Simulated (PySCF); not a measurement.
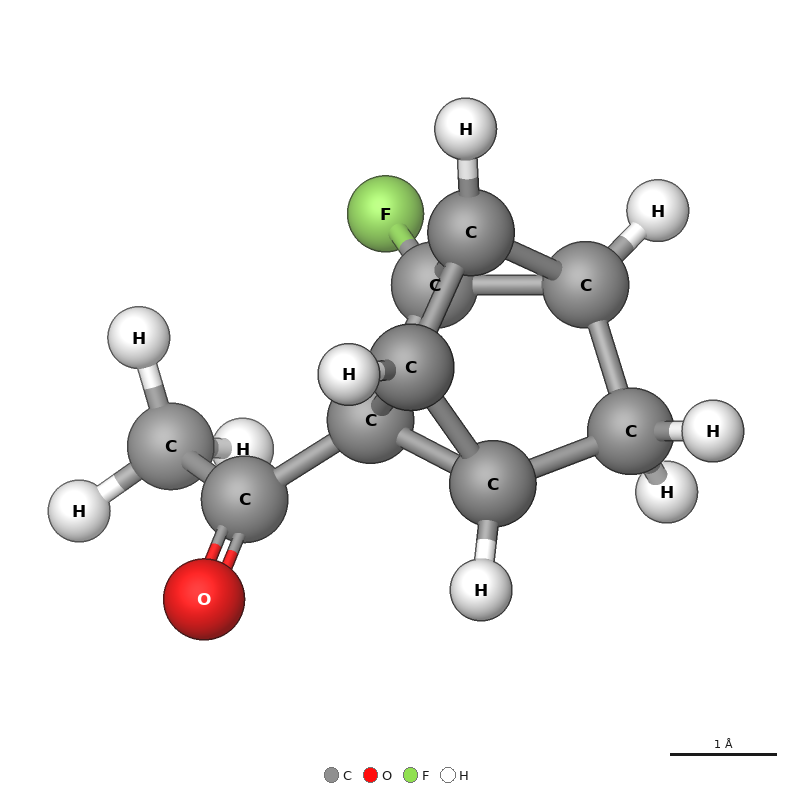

A ball-and-stick model of a molecule. Double and triple bonds are drawn as two and three sticks.

Computed geometry: GFN2-xTB optimisation. No frequency run is at hand to confirm it as a minimum.

Description:

Formula C9H9FO. As SMILES it reads `CC(=O)[C@@]12[C@@H]3[C@H]4[C@@H](C[C@@H]31)[C@]42F`. Independent rings (smallest set): 2 of 3 members, 1 of 4 members, 1 of 5 members. Among its groups: ketone, C–F bond. The point group is C1. Coordination, clear cases only: 2 C tetrahedral; 1 C trigonal planar.

More results for the same structure follow; atom numbers are the same in all pictures, views and colours differ.

Shape

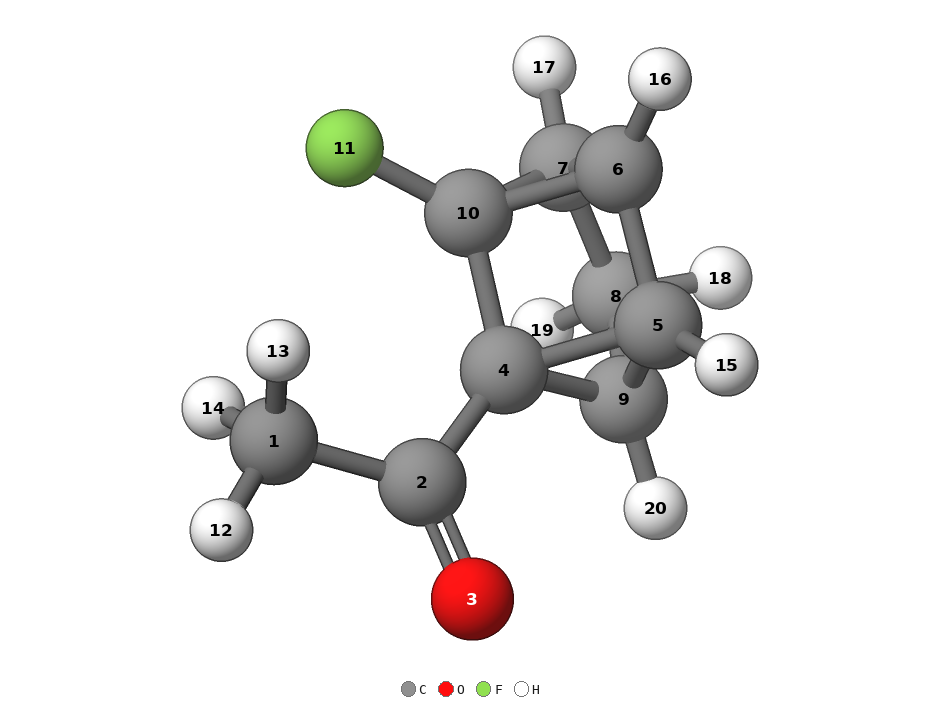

No frequency run is at hand to confirm it as a minimum.

Give the bond lengths. Leave out bonds to hydrogen.

| bond | length (Å) | order |
| --- | --- | --- |
| C1–C2 | 1.506 | single |
| C2–O3 | 1.212 | double |
| C2–C4 | 1.466 | single |
| C4–C5 | 1.533 | single |
| C4–C9 | 1.526 | single |
| C4–C10 | 1.536 | single |
| C5–C6 | 1.531 | single |
| C5–C9 | 1.488 | single |
| C6–C7 | 1.518 | single |
| C6–C10 | 1.500 | single |
| C7–C8 | 1.507 | single |
| C7–C10 | 1.499 | single |
| C8–C9 | 1.506 | single |
| C10–F11 | 1.352 | single |

NMR shielding

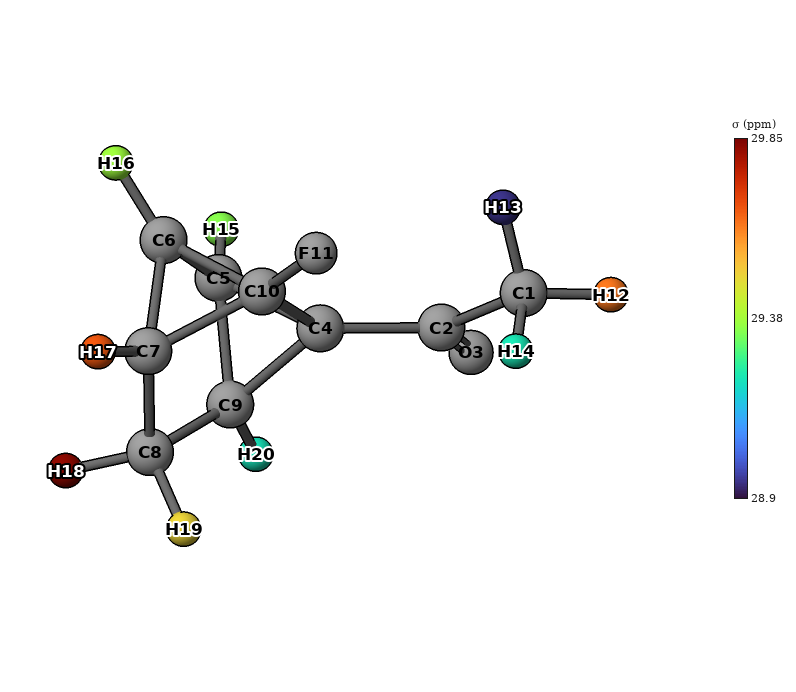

Atoms are coloured by their isotropic NMR shieldings (H only, the others grey). No frequency run is at hand to confirm it as a minimum. Properties computed with GIAO PBE0/pcSseg-1 NMR shielding, non-relativistic, gas phase (PySCF 2.14.0).

Give the isotropic NMR shieldings of the H atoms atom by atom.

| atom | σ (ppm) |
| --- | --- |
| H12 | 29.62 |
| H13 | 28.95 |
| H14 | 29.22 |
| H15 | 29.34 |
| H16 | 29.37 |
| H17 | 29.66 |
| H18 | 29.83 |
| H19 | 29.49 |
| H20 | 29.21 |

Electronic properties

No frequency run is at hand to confirm it as a minimum. Properties computed with PBE0/pcSseg-1, gas phase (PySCF 2.14.0).

Predict the main results.

- dipole moment: 2.83 D
- HOMO energy (Kohn–Sham orbital): −6.91 eV
- LUMO energy (Kohn–Sham orbital): −0.49 eV
- HOMO–LUMO gap: 6.42 eV

Charges

The questions are on Hirshfeld charges. No frequency run is at hand to confirm it as a minimum. Level of theory: PBE0/pcSseg-1, gas phase (PySCF 2.14.0).

Give the Hirshfeld charges atom by atom.

```
atom  value (e)
  C1      −0.13
  C2       0.16
  O3      −0.25
  C4      −0.02
  C5      −0.03
  C6      −0.06
  C7      −0.05
  C8      −0.07
  C9      −0.03
 C10       0.08
 F11      −0.09
 H12       0.05
 H13       0.05
 H14       0.05
 H15       0.06
 H16       0.06
 H17       0.06
 H18       0.05
 H19       0.05
 H20       0.06
```

The PBE0/pcSseg-1 NMR shielding run behind this (20 atoms in its input) took 82 s on one thread (processor not recorded).
